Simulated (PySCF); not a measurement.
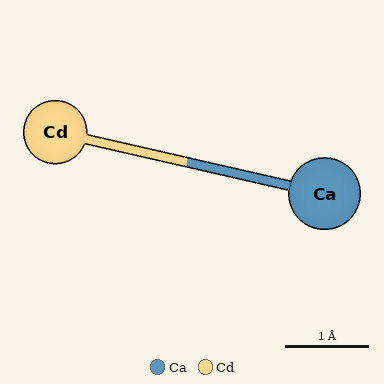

A diatomic species, drawn at its CCSD(T)/STO-3G bond length. Charge 0, singlet. Program: PySCF 2.14.0; non-relativistic.

Give the equilibrium distance, the harmonic wavenumber and the dissociation energy to ground-configuration atoms with CCSD(T)/STO-3G; MN15/STO-3G; PBE/STO-3G; SCS-MP2/STO-3G; r2SCAN/STO-3G.

The species is CaCd.

| level | r_e (Å) | ω_e (cm⁻¹) | D_e (eV) |
| --- | --- | --- | --- |
| CCSD(T)/STO-3G | 3.407 | 120 | 0.38 |
| MN15/STO-3G | 3.141 | 154 | 0.98 |
| PBE/STO-3G | 3.100 | 170 | 1.23 |
| SCS-MP2/STO-3G | 3.418 | 122 | 0.42 |
| r2SCAN/STO-3G | 3.155 | 163 | 1.20 |
